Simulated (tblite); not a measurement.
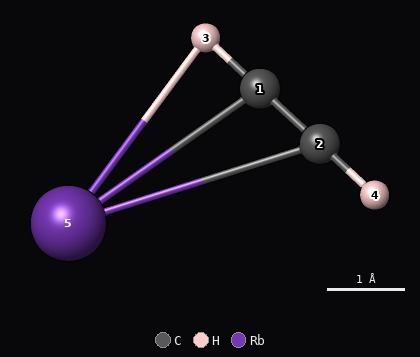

**Figure 1.** The input geometry (ball-and-stick view, seen at a tilt; atoms are numbered from 1 in the order of the input). Sticks mark near contacts.

Run report: C$_{2}$H$_{2}$Rb (charge +1), geometry relaxation

System: C$_{2}$H$_{2}$Rb, charge +1.
Method: GFN2-xTB geometry optimisation, gas phase (tblite 0.8.0).

### Input file
```
{"job": {"kind": "relax", "xc": "GFN2-xTB", "basis": "xTB"}, "charge": 1, "multiplicity": 1}
C     -0.546200     0.072300    -0.209700
C      0.562000    -0.064900     0.158500
H     -1.554700     0.206400    -0.544500
H      1.579900    -0.194600     0.504200
Rb    -1.958300    -1.648900     1.941300
```

The first line tells a small driver script what to run in tblite; the rest is the geometry in Å.

Run as:
```bash
OMP_NUM_THREADS=1 python <driver script> task.json out
```

### Log
```
step      E/eV     max force
  0    -137.44574    3.415
  1    -137.24729    7.179
  2    -137.49524    0.661
  3    -137.50451    0.410
  4    -137.52741    1.172
  5    -137.54777    1.349
  6    -137.55774    0.669
  7    -137.56165    0.146
  8    -137.56244    0.149
  9    -137.56315    0.118
 10    -137.56374    0.120
 11    -137.56509    0.185
 12    -137.56808    0.409
 13    -137.57526    0.569
 14    -137.58512    0.202
 15    -137.58609    0.110
 16    -137.58666    0.117
 17    -137.58728    0.167
 18    -137.58868    0.158
 19    -137.59049    0.215
 20    -137.59235    0.340
 21    -137.59371    0.328
 22    -137.59482    0.343
 23    -137.59563    0.210
 24    -137.59642    0.124
 25    -137.59695    0.082
 26    -137.59719    0.064
 27    -137.59734    0.089
 28    -137.59751    0.058
 29    -137.59760    0.031
 30    -137.59762    0.011
 31    -137.59762    0.002
```

### Trajectory as extended XYZ (Å, eV, eV/Å), 32 frames, from step=0 to step=31
```
5
Properties=species:S:1:pos:R:3:forces:R:3 step=0 energy=-137.44574
C    -0.5462    0.0723   -0.2097   -2.7350   0.0880  -0.5390
C     0.5620   -0.0649    0.1585    3.0840  -0.6030   1.3370
H    -1.5547    0.2064   -0.5445    0.0830   0.2660  -0.3710
H     1.5799   -0.1946    0.5042   -0.5070   0.2490  -0.4390
Rb   -1.9583   -1.6489    1.9413    0.0740  -0.0020   0.0120
5
Properties=species:S:1:pos:R:3:forces:R:3 step=1 energy=-137.24729
C    -0.5853    0.0735   -0.2174    6.5050  -1.0710   2.5300
C     0.6061   -0.0735    0.1776   -6.8750   0.6270  -1.9690
H    -1.5535    0.2102   -0.5498   -1.0950   0.4570  -0.8060
H     1.5727   -0.1911    0.4980    1.4150   0.0220   0.1900
Rb   -1.9573   -1.6489    1.9414    0.0510  -0.0350   0.0550
5
Properties=species:S:1:pos:R:3:forces:R:3 step=2 energy=-137.49524
C    -0.5580    0.0688   -0.2064    0.3770  -0.2790   0.4660
C     0.5773   -0.0711    0.1697   -0.6270  -0.1280   0.0820
H    -1.5584    0.2124   -0.5537    0.0570   0.2600  -0.3630
H     1.5787   -0.1908    0.4985    0.1290   0.1590  -0.2090
Rb   -1.9570   -1.6490    1.9417    0.0650  -0.0120   0.0250
5
Properties=species:S:1:pos:R:3:forces:R:3 step=3 energy=-137.50451
C    -0.5573    0.0651   -0.2009   -0.2730  -0.1780   0.2230
C     0.5731   -0.0738    0.1728   -0.0040  -0.1910   0.2690
H    -1.5568    0.2163   -0.5591    0.1580   0.2270  -0.3030
H     1.5796   -0.1882    0.4949    0.0550   0.1530  -0.2120
Rb   -1.9560   -1.6492    1.9421    0.0650  -0.0110   0.0240
5
Properties=species:S:1:pos:R:3:forces:R:3 step=4 energy=-137.52741
C    -0.5630    0.0512   -0.1813   -1.1570   0.0120  -0.1860
C     0.5624   -0.0855    0.1876    0.8700  -0.2390   0.4740
H    -1.5492    0.2322   -0.5807    0.3260   0.1290  -0.1390
H     1.5841   -0.1778    0.4806   -0.1000   0.1100  -0.1760
Rb   -1.9517   -1.6499    1.9436    0.0610  -0.0130   0.0270
5
Properties=species:S:1:pos:R:3:forces:R:3 step=5 energy=-137.54777
C    -0.5763    0.0327   -0.1559   -1.2790   0.1500  -0.4020
C     0.5506   -0.1024    0.2096    1.0600  -0.1750   0.4130
H    -1.5364    0.2544   -0.6106    0.4300   0.0050   0.0560
H     1.5900   -0.1634    0.4606   -0.2660   0.0400  -0.1020
Rb   -1.9453   -1.6512    1.9461    0.0540  -0.0200   0.0360
5
Properties=species:S:1:pos:R:3:forces:R:3 step=6 energy=-137.55774
C    -0.5869    0.0240   -0.1445   -0.6070   0.1170  -0.2550
C     0.5458   -0.1115    0.2217    0.5000  -0.0680   0.1750
H    -1.5256    0.2658   -0.6252    0.3230  -0.0210   0.0780
H     1.5907   -0.1559    0.4498   -0.2650  -0.0010  -0.0430
Rb   -1.9413   -1.6521    1.9480    0.0490  -0.0270   0.0440
5
Properties=species:S:1:pos:R:3:forces:R:3 step=7 energy=-137.56165
C    -0.5928    0.0216   -0.1417    0.0490   0.0280  -0.0310
C     0.5440   -0.1151    0.2266   -0.0610   0.0050  -0.0140
H    -1.5168    0.2700   -0.6300    0.1100   0.0190  -0.0090
H     1.5871   -0.1532    0.4453   -0.1440  -0.0210   0.0040
Rb   -1.9389   -1.6531    1.9497    0.0460  -0.0310   0.0500
5
Properties=species:S:1:pos:R:3:forces:R:3 step=8 energy=-137.56244
C    -0.5942    0.0209   -0.1408    0.1390   0.0140   0.0020
C     0.5424   -0.1165    0.2284   -0.1430   0.0140  -0.0410
H    -1.5124    0.2721   -0.6323    0.0290   0.0330  -0.0410
H     1.5841   -0.1524    0.4436   -0.0690  -0.0300   0.0290
Rb   -1.9373   -1.6539    1.9510    0.0450  -0.0320   0.0510
5
Properties=species:S:1:pos:R:3:forces:R:3 step=9 energy=-137.56315
C    -0.5951    0.0205   -0.1402    0.0990   0.0160  -0.0070
C     0.5400   -0.1181    0.2303   -0.1130   0.0100  -0.0310
H    -1.5074    0.2751   -0.6359   -0.0430   0.0440  -0.0680
H     1.5799   -0.1521    0.4423    0.0130  -0.0390   0.0550
Rb   -1.9347   -1.6553    1.9533    0.0440  -0.0310   0.0500
5
Properties=species:S:1:pos:R:3:forces:R:3 step=10 energy=-137.56374
C    -0.5955    0.0210   -0.1408    0.0100   0.0250  -0.0350
C     0.5377   -0.1191    0.2315   -0.0330   0.0000  -0.0050
H    -1.5042    0.2780   -0.6395   -0.0770   0.0480  -0.0780
H     1.5766   -0.1527    0.4426    0.0550  -0.0440   0.0690
Rb   -1.9320   -1.6570    1.9561    0.0440  -0.0300   0.0480
5
Properties=species:S:1:pos:R:3:forces:R:3 step=11 energy=-137.56509
C    -0.5962    0.0233   -0.1441   -0.1570   0.0440  -0.0870
C     0.5327   -0.1210    0.2335    0.1180  -0.0200   0.0450
H    -1.4990    0.2850   -0.6483   -0.1160   0.0510  -0.0880
H     1.5700   -0.1557    0.4454    0.1080  -0.0500   0.0880
Rb   -1.9249   -1.6615    1.9634    0.0460  -0.0250   0.0420
5
Properties=species:S:1:pos:R:3:forces:R:3 step=12 energy=-137.56808
C    -0.5982    0.0302   -0.1537   -0.3720   0.0690  -0.1560
C     0.5225   -0.1244    0.2372    0.3090  -0.0490   0.1130
H    -1.4905    0.3007   -0.6688   -0.1530   0.0510  -0.0930
H     1.5570   -0.1641    0.4545    0.1660  -0.0580   0.1090
Rb   -1.9081   -1.6721    1.9806    0.0510  -0.0130   0.0270
5
Properties=species:S:1:pos:R:3:forces:R:3 step=13 energy=-137.57526
C    -0.6038    0.0494   -0.1810   -0.5220   0.0900  -0.2090
C     0.4984   -0.1324    0.2456    0.4260  -0.0780   0.1670
H    -1.4739    0.3395   -0.7200   -0.1690   0.0410  -0.0800
H     1.5274   -0.1875    0.4812    0.2050  -0.0660   0.1300
Rb   -1.8656   -1.6988    2.0241    0.0600   0.0130  -0.0080
5
Properties=species:S:1:pos:R:3:forces:R:3 step=14 energy=-137.58512
C    -0.6161    0.0968   -0.2485    0.1010  -0.0390   0.0720
C     0.4457   -0.1486    0.2621   -0.1680   0.0400  -0.1040
H    -1.4423    0.4257   -0.8342   -0.0710  -0.0030  -0.0020
H     1.4635   -0.2446    0.5481    0.0700  -0.0550   0.1000
Rb   -1.7680   -1.7590    2.1223    0.0690   0.0570  -0.0660
5
Properties=species:S:1:pos:R:3:forces:R:3 step=15 energy=-137.58609
C    -0.6130    0.0966   -0.2480   -0.0330  -0.0280   0.0360
C     0.4509   -0.1441    0.2563    0.0700  -0.0180   0.0160
H    -1.4497    0.4162   -0.8218   -0.0890   0.0230  -0.0420
H     1.4692   -0.2444    0.5491   -0.0180  -0.0320   0.0540
Rb   -1.7748   -1.7540    2.1144    0.0700   0.0550  -0.0640
5
Properties=species:S:1:pos:R:3:forces:R:3 step=16 energy=-137.58666
C    -0.6122    0.0993   -0.2517   -0.1080  -0.0070  -0.0050
C     0.4500   -0.1435    0.2548    0.1060  -0.0300   0.0400
H    -1.4526    0.4185   -0.8253   -0.0100   0.0000   0.0020
H     1.4670   -0.2490    0.5554   -0.0580  -0.0200   0.0290
Rb   -1.7696   -1.7551    2.1167    0.0700   0.0570  -0.0660
5
Properties=species:S:1:pos:R:3:forces:R:3 step=17 energy=-137.58728
C    -0.6118    0.0990   -0.2513   -0.1620   0.0110  -0.0380
C     0.4516   -0.1427    0.2531    0.0900  -0.0340   0.0480
H    -1.4563    0.4170   -0.8236    0.0540  -0.0180   0.0360
H     1.4667   -0.2509    0.5587   -0.0490  -0.0140   0.0200
Rb   -1.7675   -1.7521    2.1131    0.0680   0.0550  -0.0640
5
Properties=species:S:1:pos:R:3:forces:R:3 step=18 energy=-137.58868
C    -0.6134    0.0989   -0.2513   -0.1200   0.0110  -0.0340
C     0.4524   -0.1426    0.2506   -0.0380  -0.0200   0.0200
H    -1.4619    0.4165   -0.8232    0.1330  -0.0390   0.0750
H     1.4632   -0.2570    0.5679   -0.0380  -0.0020  -0.0020
Rb   -1.7576   -1.7456    2.1058    0.0620   0.0500  -0.0590
5
Properties=species:S:1:pos:R:3:forces:R:3 step=19 energy=-137.59049
C    -0.6181    0.0933   -0.2439   -0.0420   0.0170  -0.0350
C     0.4541   -0.1437    0.2488   -0.1800  -0.0010  -0.0110
H    -1.4675    0.4124   -0.8177    0.1800  -0.0560   0.1040
H     1.4613   -0.2604    0.5747   -0.0080   0.0030  -0.0140
Rb   -1.7472   -1.7314    2.0880    0.0510   0.0380  -0.0450
5
Properties=species:S:1:pos:R:3:forces:R:3 step=20 energy=-137.59235
C    -0.6267    0.0909   -0.2413    0.1930  -0.0180   0.0430
C     0.4479   -0.1476    0.2496   -0.3330   0.0310  -0.0590
H    -1.4668    0.4166   -0.8227    0.1390  -0.0490   0.0860
H     1.4520   -0.2694    0.5877   -0.0360   0.0110  -0.0400
Rb   -1.7238   -1.7202    2.0766    0.0370   0.0250  -0.0300
5
Properties=species:S:1:pos:R:3:forces:R:3 step=21 energy=-137.59371
C    -0.6336    0.0866   -0.2362    0.2720  -0.0190   0.0540
C     0.4421   -0.1515    0.2524   -0.3220   0.0340  -0.0530
H    -1.4629    0.4188   -0.8249    0.0570  -0.0340   0.0510
H     1.4460   -0.2725    0.5920   -0.0330   0.0050  -0.0370
Rb   -1.7090   -1.7112    2.0666    0.0260   0.0130  -0.0160
5
Properties=species:S:1:pos:R:3:forces:R:3 step=22 energy=-137.59482
C    -0.6394    0.0900   -0.2419    0.3290  -0.0370   0.0880
C     0.4292   -0.1563    0.2572   -0.2390   0.0290  -0.0340
H    -1.4538    0.4308   -0.8399   -0.0400  -0.0070   0.0000
H     1.4323   -0.2816    0.6024   -0.0680   0.0050  -0.0420
Rb   -1.6856   -1.7126    2.0722    0.0180   0.0100  -0.0130
5
Properties=species:S:1:pos:R:3:forces:R:3 step=23 energy=-137.59563
C    -0.6414    0.0914   -0.2446    0.2070  -0.0080   0.0340
C     0.4211   -0.1594    0.2614   -0.0980   0.0020   0.0180
H    -1.4482    0.4370   -0.8478   -0.0820   0.0020  -0.0190
H     1.4232   -0.2862    0.6066   -0.0410  -0.0030  -0.0230
Rb   -1.6719   -1.7127    2.0744    0.0130   0.0070  -0.0100
5
Properties=species:S:1:pos:R:3:forces:R:3 step=24 energy=-137.59642
C    -0.6422    0.0990   -0.2559    0.1230   0.0030   0.0110
C     0.4086   -0.1629    0.2662   -0.0170  -0.0140   0.0420
H    -1.4424    0.4495   -0.8642   -0.0850   0.0040  -0.0240
H     1.4071   -0.2978    0.6189   -0.0280  -0.0010  -0.0180
Rb   -1.6485   -1.7176    2.0849    0.0090   0.0090  -0.0120
5
Properties=species:S:1:pos:R:3:forces:R:3 step=25 energy=-137.59695
C    -0.6406    0.1043   -0.2637   -0.0010   0.0250  -0.0330
C     0.4018   -0.1647    0.2695    0.0380  -0.0320   0.0650
H    -1.4416    0.4551   -0.8719   -0.0550   0.0000  -0.0130
H     1.3967   -0.3056    0.6271    0.0120  -0.0010  -0.0070
Rb   -1.6336   -1.7188    2.0888    0.0050   0.0080  -0.0110
5
Properties=species:S:1:pos:R:3:forces:R:3 step=26 energy=-137.59719
C    -0.6389    0.1079   -0.2689   -0.0340   0.0250  -0.0360
C     0.3984   -0.1658    0.2717    0.0240  -0.0290   0.0520
H    -1.4430    0.4575   -0.8754   -0.0200  -0.0060   0.0000
H     1.3914   -0.3104    0.6322    0.0280   0.0020  -0.0050
Rb   -1.6253   -1.7189    2.0902    0.0020   0.0080  -0.0110
5
Properties=species:S:1:pos:R:3:forces:R:3 step=27 energy=-137.59734
C    -0.6371    0.1081   -0.2690   -0.0700   0.0290  -0.0460
C     0.3991   -0.1661    0.2729    0.0270  -0.0280   0.0480
H    -1.4460    0.4547   -0.8722    0.0030  -0.0080   0.0070
H     1.3924   -0.3103    0.6318    0.0390   0.0010  -0.0010
Rb   -1.6257   -1.7162    2.0864    0.0010   0.0060  -0.0080
5
Properties=species:S:1:pos:R:3:forces:R:3 step=28 energy=-137.59751
C    -0.6359    0.1076   -0.2681   -0.0490   0.0170  -0.0260
C     0.4001   -0.1670    0.2751   -0.0030  -0.0120   0.0180
H    -1.4496    0.4509   -0.8678    0.0230  -0.0090   0.0130
H     1.3954   -0.3089    0.6299    0.0300   0.0020  -0.0010
Rb   -1.6273   -1.7123    2.0808    0.0000   0.0030  -0.0040
5
Properties=species:S:1:pos:R:3:forces:R:3 step=29 energy=-137.59760
C    -0.6354    0.1052   -0.2645   -0.0270   0.0090  -0.0120
C     0.4026   -0.1674    0.2763   -0.0030  -0.0040   0.0060
H    -1.4522    0.4458   -0.8614    0.0160  -0.0050   0.0070
H     1.4010   -0.3050    0.6251    0.0140   0.0000   0.0000
Rb   -1.6334   -1.7084    2.0744    0.0000   0.0000   0.0000
5
Properties=species:S:1:pos:R:3:forces:R:3 step=30 energy=-137.59762
C    -0.6359    0.1048   -0.2638    0.0040   0.0000   0.0040
C     0.4024   -0.1678    0.2768   -0.0100   0.0020  -0.0040
H    -1.4517    0.4456   -0.8611    0.0050  -0.0020   0.0010
H     1.4020   -0.3041    0.6239    0.0020   0.0000  -0.0010
Rb   -1.6343   -1.7083    2.0740    0.0000   0.0000   0.0000
5
Properties=species:S:1:pos:R:3:forces:R:3 step=31 energy=-137.59762
C    -0.6360    0.1047   -0.2636    0.0010   0.0010   0.0020
C     0.4024   -0.1677    0.2768   -0.0020   0.0010  -0.0010
H    -1.4514    0.4456   -0.8612    0.0000  -0.0010  -0.0010
H     1.4021   -0.3038    0.6236    0.0000  -0.0010   0.0000
Rb   -1.6346   -1.7085    2.0742    0.0000   0.0000   0.0000
```

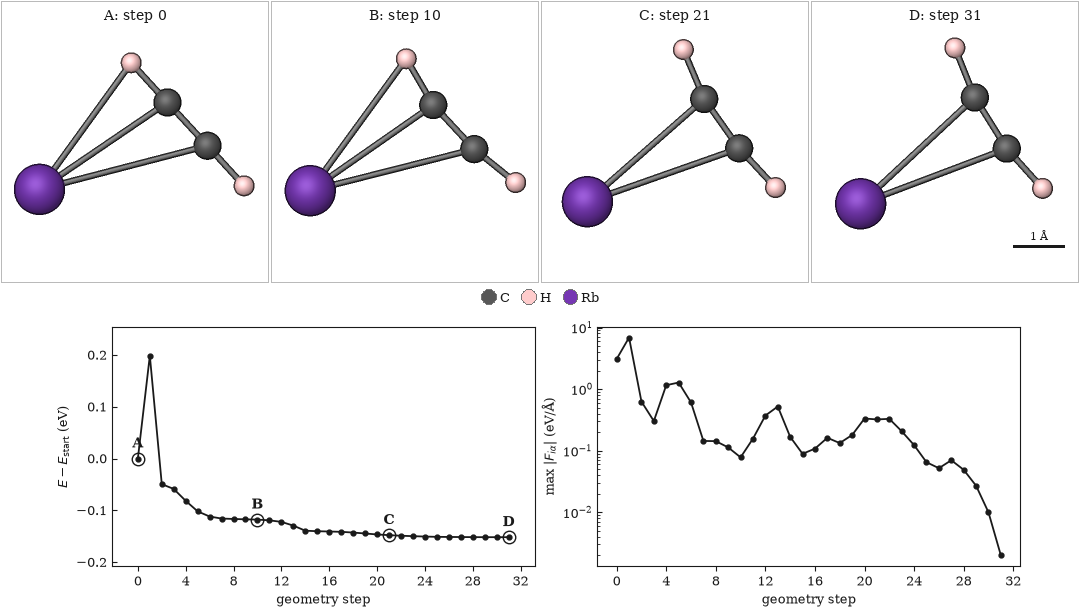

**Figure 2.** Frames of the relaxation (ball-and-stick view, seen on its broad side) above the curves, on which the letters mark them (steps are counted from 0).

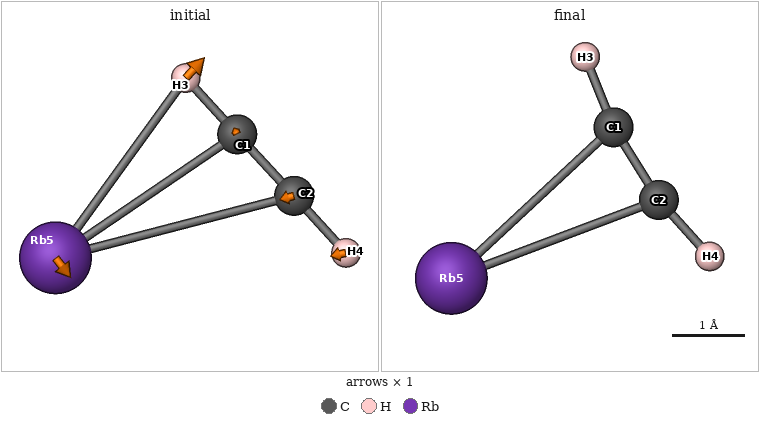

**Figure 3.** Before (left) and after (right) the relaxation, at one scale (ball-and-stick view, seen on its broad side). The orange arrows give the displacements, at true length. H3 moves most after the best rigid fit: 0.41 Å. Largest moves by element: H 0.41 Å, Rb 0.36 Å, C 0.22 Å. Distances before and after: H3–Rb5 3.128 → 3.646 Å, C2–Rb5 3.470 → 3.123 Å, C1–Rb5 3.096 → 3.123 Å, C1–C2 1.176 → 1.202 Å. Among the angles that change: H3–C1–Rb5 81.8° → 111.1°, C2–C1–Rb5 98.5° → 78.9°, C1–C2–Rb5 61.9° → 78.9°. Over 31 geometry steps the energy falls by 0.152 eV. The largest force component goes from 3.1 to 0.002 eV/Å. (Atoms are counted from 1 in the order of the input.)

### Key numbers

| quantity | value |
| --- | --- |
| outcome | converged |
| total energy | −137.5976 eV |
| hardware | 1 CPU thread, shared host |
| peak memory | 0.41 GiB |

Run time: the GFN2-xTB geometry optimisation behind this (5 atoms in its input) took 0.1 s on one thread of Arm Neoverse N1. The machine was shared, so the time is rough.
